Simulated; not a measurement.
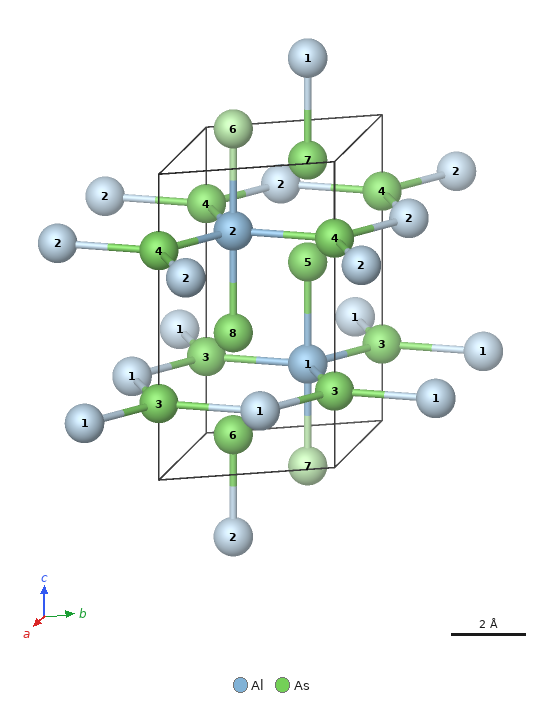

**Figure 1.** The structure (ball-and-stick view of the cell of the calculation, seen slightly off an axis; neighbours outside the cell are drawn fainter; atoms are numbered from 1 in the order of the input).

Run report: AlAs3, single-point calculation

AlAs3 (P6₃/mmc, 8 atoms in the cell), computed with DFT PBE, scalar-relativistic, plane waves, PAW, no spin polarisation.

The structure was made by swapping elements on the sites of another compound; it need not be a known phase. It belongs to a series of runs on one base structure; here: anti-Na3As type (P6_3/mmc, No. 194). Figures and captions count atoms from 1; the log counts them from 0 in places.

## The input
```yaml
crystal:
  lattice:
    - [4.9110483964, 0.0, 0.0]
    - [-2.4555241982, 4.2530926705, 0.0]
    - [0.0, 0.0, 8.5797228128]
  atoms:
    - { symbol: Al, position: [0.3333333333, 0.6666666667, 0.25] }
    - { symbol: Al, position: [0.6666666667, 0.3333333333, 0.75] }
    - { symbol: As, position: [0.0, 0.0, 0.25] }
    - { symbol: As, position: [0.0, 0.0, 0.75] }
    - { symbol: As, position: [0.3333333333, 0.6666666667, 0.5833] }
    - { symbol: As, position: [0.6666666667, 0.3333333333, 0.0833] }
    - { symbol: As, position: [0.3333333333, 0.6666666667, 0.9167] }
    - { symbol: As, position: [0.6666666667, 0.3333333333, 0.4167] }
basis:
  ecutwfc: 420
kpoints:
  mp_grid: { grid: [6, 6, 2] }
hamiltonian:
  xc: pbe
scf:
  occupations: { method: gaussian, width: 0.1 }
  lower_state_search: "off"
output:
  forces: true
  stress: true
  eigenvalues: true
```

Machine: 1 thread of Intel Xeon (Granite Rapids), 192 GiB of memory available, shared host.

Launched with:
```bash
dft run input.yaml --threads 1 --pin off --max-ram 2560MiB --backend cpu --events-out ev --progress --plain --runs-dir out
```

## Output
```
Engine: dft, x86_64-unknown-linux-gnu
Pseudopotentials: kind: paw
Pseudopotential: Al, paw, valence charge 3, recommended cutoff 420 eV (normal), Al.paw
Pseudopotential: As, paw, valence charge 15, recommended cutoff 420 eV (normal), As.paw
Functional definition: PBE
  parameter kappa = 0.804
  parameter beta = 0.06672455060314922
  exchange = pbe_x(kappa = kappa, mu = beta*pi^2/3)
  correlation = pbe_c(beta = beta)
Crystal: 8 atoms, lattice volume = 179.206 Å³
Basis set: ecut = 420 eV, 3479 PW (Γ), exchange–correlation on 72×72×120 points (8 copies of the dense FFT grid, shifted against one another)
Bands: 58, of which v1, the nominal top of the filled ones, is band 48 counted from 1 (47 counted from 0)
Symmetry: 24 space group operations
Space group: P63/mmc (ITA 194), of the structure as read, at distance tolerance 5.6e-5 Å
k-points: 14 of 72
Non-local potential: Al, projectors of the file, l = 0: 2, l = 1: 2, l = 2: 1
Non-local potential: As, projectors of the file, l = 0: 2, l = 1: 2, l = 2: 3, l = 3: 1
PAW form: soft (Blöchl's): semilocal exchange-correlation on the pseudo side does not see the compensation charge
PAW one-centre angular grid: Al, 110 points (default); XC on 64 Gauss nodes
PAW one-centre angular grid: As, 590 points (default); XC on 64 Gauss nodes
Initial density: superposition of atomic densities (neutral atoms: chi_scale 0, normalization atom), corrected by the library's trained network
Initial wavefunctions: pseudopotential atomic-orbital guess
Functional: x = pbe(κ = 0.804, μ = 0.2195149727645171), c = pbe(β = 0.06672455060314922)
SCF iter   1: F=—  HF=-30208.771699 eV  |F-HF|=—  |Δ(HF+E_count)|=         —  Δρ=2.73e-3  dr2=3.00e-2  ethr=1.77e-3  ⟨swp⟩=6.4  Hψ=2891  notcnv=0
preconditioner: auto → Kerker (q_TF=auto, 2.459 Å⁻¹)  [metal: Δε(μ)=0.067 eV  Ē_g=7.540 eV  σ=0.100 eV  W_gap=0.36  n_scr=36 (ndim 8)  ℏωp=16.6 eV  f_vac=0.000  D(μ)=7.29/eV (n_scr^D=66)]
SCF iter   2: F=—  HF=-30208.765228 eV  |F-HF|=—  |Δ(HF+E_count)|=   6.47e-3  Δρ=1.38e-3  dr2=6.78e-3  ethr=3.13e-5  ⟨swp⟩=1.5  Hψ=965  notcnv=0
SCF iter   3: F=—  HF=-30208.764437 eV  |F-HF|=—  |Δ(HF+E_count)|=   7.91e-4  Δρ=4.57e-4  dr2=6.60e-4  ethr=7.07e-6  ⟨swp⟩=2.0  Hψ=1178  notcnv=0
SCF iter   4: F=—  HF=-30208.764228 eV  |F-HF|=—  |Δ(HF+E_count)|=   2.09e-4  Δρ=2.32e-4  dr2=1.37e-4  ethr=6.87e-7  ⟨swp⟩=2.0  Hψ=1182  notcnv=0
SCF iter   5: F=—  HF=-30208.764235 eV  |F-HF|=—  |Δ(HF+E_count)|=   7.28e-6  Δρ=6.92e-5  dr2=1.33e-5  ethr=1.43e-7  ⟨swp⟩=2.1  Hψ=1005  notcnv=0
SCF iter   6: F=—  HF=-30208.764341 eV  |F-HF|=—  |Δ(HF+E_count)|=   1.06e-4  Δρ=2.54e-5  dr2=2.48e-6  ethr=1.39e-8  ⟨swp⟩=2.0  Hψ=1181  notcnv=0
SCF iter   7: F=—  HF=-30208.764343 eV  |F-HF|=—  |Δ(HF+E_count)|=   1.30e-6  Δρ=1.07e-5  dr2=3.88e-7  ethr=2.58e-9  ⟨swp⟩=2.0  Hψ=1465  notcnv=0
SCF iter   8: F=-30208.764342 eV  HF=-30208.764342 eV  |F-HF|=1.30e-8  |Δ(HF+E_count)|=   2.87e-7  Δρ=4.75e-6  dr2=7.50e-8  ethr=1.04e-10  ⟨swp⟩=8.1  Hψ=3384  notcnv=0
SCF 1 converged in 8 iterations: F = -30208.764342 eV  dr2 = 7.50e-8
  greatest PAW one-centre occupation: 0.999 electrons in one spin orbital (limit 2), on the As atom at site 7 (counted from 0), in its partial waves of l = 2
```

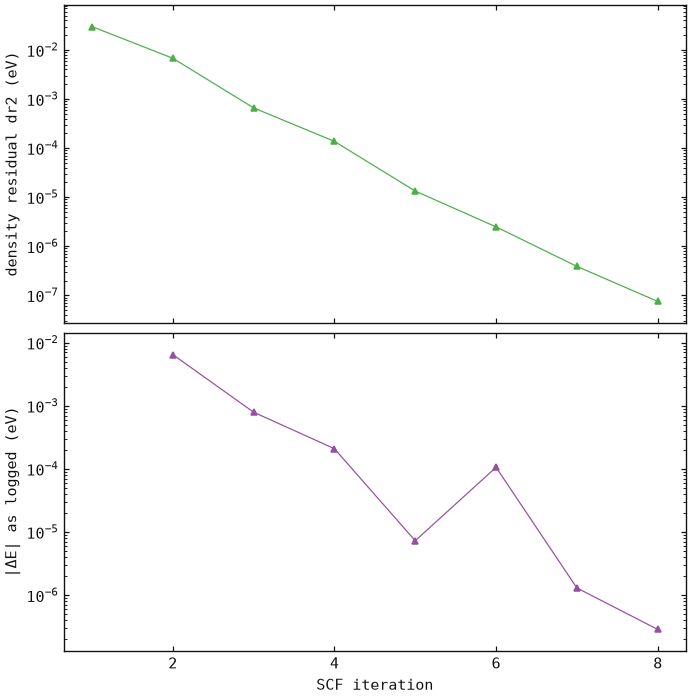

**Figure 2.** Convergence of the self-consistent field: density residual dr2 and size of the energy change against the SCF iteration. The residual falls at every step.

```
SCF converged after 8 iterations
Free energy (F): -30208.764342 eV
Harris-Foulkes:  -30208.764342 eV  (|F-HF|=1.30e-8)
Internal energy: -30208.728082 eV  (E = F + TS)
E sigma→0 (E₀):  -30208.746212 eV
Entropy (-TS):   -0.036261 eV (-4.533 meV/atom)
Fermi energy:    8.588280 eV
--- Per-component energies (eV) ---
  E_band       = -1531.165056
  E_kinetic    = 641.416234
  E_local      = -11013.136498  (includes V_loc(G=0)·N_el)
  E_nonlocal   = -4006.872646
  E_hartree    = 5987.071245
  E_xc         = -546.255640
  E_vxc        = -521.704915  (∫ρ·V_xc dr)
  E_paw        = -11938.783061  (= ΣΔE_a)
  E_vpaw       = 1394.990042  (= ΣTr[D̂ρ^β])
  E_aug_tail   = 0.000051  (compensation charges beyond the density's cutoff)
  E_ewald      = -9332.167767
  E_smearing   = -0.036261  (= −TS)
  E_closure    = 0.000000  (closes the sum)
  Σ components = -30208.764342   (vs F -30208.764342, Δ=0.00e0)
--- Forces (eV/Å), atoms counted from 1 ---
  atom   1  Al    -0.00000000     0.00000000     0.00000000
  atom   2  Al     0.00000000    -0.00000000     0.00000000
  atom   3  As     0.00000000     0.00000000     0.00000000
  atom   4  As     0.00000000    -0.00000000     0.00000000
  atom   5  As    -0.00000000     0.00000000    -0.32350946
  atom   6  As    -0.00000000    -0.00000000    -0.32350946
  atom   7  As    -0.00000000     0.00000000     0.32350946
  atom   8  As     0.00000000    -0.00000000     0.32350946
  max |Σ_I F_I| component: 5.55e-17 eV/Å
--- Stress (GPa, compression-positive) ---
       -8.659478       0.000000       0.000000
        0.000000      -8.659478       0.000000
        0.000000       0.000000      -6.689553
  P = ⅓ Tr σ = -8.0028 GPa (-80.028 kbar)
--- Band table (eV; the first three rows and the last of 14) ---
  k-point 0: bands = ["-27.5545", "-27.5545", "-27.5534", "-27.5534", "-27.5520", "-27.5520", "-27.5507", "-27.5507", "-27.5470", "-27.5446", "-27.5410", "-27.5410", "-27.5359", "-27.5359", "-27.5332", "-27.5332", "-27.5281", "-27.5281", "-27.5199", "-27.5174", "-27.1559", "-27.1559", "-27.1559", "-27.1559", "-27.1366", "-27.1366", "-27.1365", "-27.1365", "-27.1339", "-27.1335", "-4.6828", "-3.3596", "-2.7691", "-0.5946", "-0.2028", "0.0155", "4.4631", "5.1646", "5.1646", "5.1832", "5.5060", "5.5060", "6.1089", "6.4701", "6.4701", "6.7269", "6.7269", "7.3293", "7.6706", "7.7477", "7.7477", "9.0310", "9.0310", "9.5203", "10.2776", "10.3011", "13.4145", "13.4145"]
  k-point 1: bands = ["-27.5540", "-27.5540", "-27.5540", "-27.5540", "-27.5514", "-27.5514", "-27.5514", "-27.5514", "-27.5458", "-27.5458", "-27.5391", "-27.5391", "-27.5391", "-27.5391", "-27.5299", "-27.5299", "-27.5299", "-27.5299", "-27.5187", "-27.5187", "-27.1559", "-27.1559", "-27.1559", "-27.1559", "-27.1366", "-27.1366", "-27.1366", "-27.1366", "-27.1337", "-27.1337", "-4.2753", "-4.2753", "-1.4350", "-1.4350", "-0.1398", "-0.1398", "4.7668", "4.7668", "5.4337", "5.4337", "5.4337", "5.4337", "6.2496", "6.2496", "6.2496", "6.2496", "6.8693", "6.8693", "8.2609", "8.2609", "8.8559", "8.8559", "8.8559", "8.8559", "10.8105", "10.8105", "12.4889", "12.4889"]
  k-point 2: bands = ["-27.5550", "-27.5545", "-27.5539", "-27.5534", "-27.5515", "-27.5513", "-27.5502", "-27.5500", "-27.5470", "-27.5448", "-27.5412", "-27.5409", "-27.5363", "-27.5359", "-27.5334", "-27.5332", "-27.5287", "-27.5281", "-27.5197", "-27.5175", "-27.1559", "-27.1559", "-27.1559", "-27.1558", "-27.1367", "-27.1367", "-27.1366", "-27.1366", "-27.1339", "-27.1335", "-4.4985", "-3.2200", "-2.6255", "-0.8330", "-0.5759", "-0.1693", "3.5330", "4.3981", "4.6685", "4.8822", "5.5833", "5.6070", "6.4789", "6.5213", "6.6648", "6.7290", "7.0079", "7.7986", "8.0404", "8.5416", "8.9864", "9.3652", "9.3801", "9.8732", "10.0811", "10.4310", "12.4471", "12.8844"]
  k-point 13: bands = ["-27.5560", "-27.5560", "-27.5519", "-27.5519", "-27.5510", "-27.5510", "-27.5479", "-27.5479", "-27.5461", "-27.5461", "-27.5401", "-27.5401", "-27.5401", "-27.5401", "-27.5312", "-27.5312", "-27.5301", "-27.5301", "-27.5184", "-27.5184", "-27.1560", "-27.1560", "-27.1558", "-27.1558", "-27.1367", "-27.1367", "-27.1367", "-27.1367", "-27.1336", "-27.1336", "-2.8956", "-2.8956", "-2.0110", "-2.0110", "-1.6054", "-1.6054", "2.6250", "2.6250", "4.0227", "4.0227", "4.9778", "4.9778", "6.9807", "6.9807", "7.6964", "7.6964", "8.3653", "8.3653", "9.6458", "9.6458", "9.7906", "9.7906", "10.8272", "10.8272", "12.2733", "12.2733", "12.7737", "12.7737"]
```

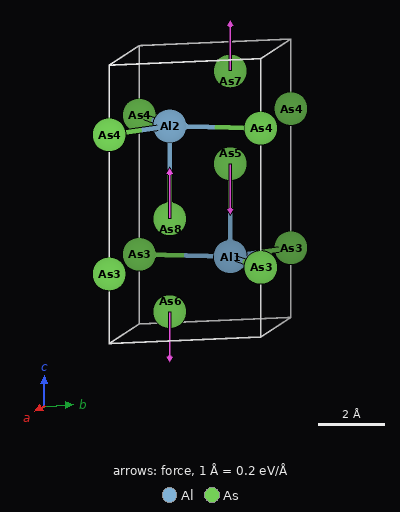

**Figure 3.** Forces on the atoms as pink arrows (ball-and-stick view of the cell of the calculation, seen slightly off an axis; atoms are numbered from 1 in the order of the input). The largest act on As5, As6, As7, As8 (0.32 eV/Å). The geometry is not a stationary point of this energy.

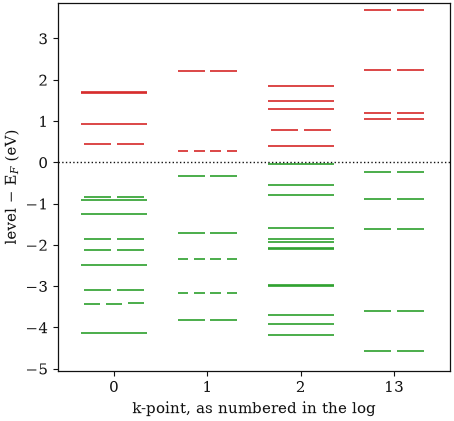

**Figure 4.** Kohn–Sham levels near the Fermi level (dotted) at the few k-points that the log prints; levels within 0.02 eV of each other stand side by side. The system is metallic on the full mesh.

## Summary

- outcome: converged
- space group (tolerance 0.01 Å): P6₃/mmc (194)
- electrons treated: 96
- free energy: −30208.7643 eV
- Fermi energy: 8.588 eV
- gap on the k-point mesh: none (metallic)
- pressure: −8.00 GPa
- largest force (length of the vector): 0.324 eV/Å
- wall time: 4 s
- peak memory: 0.48 GiB

## Notes

The cell is under a tension of 8.0 GPa at this level, so it is not at its equilibrium volume.
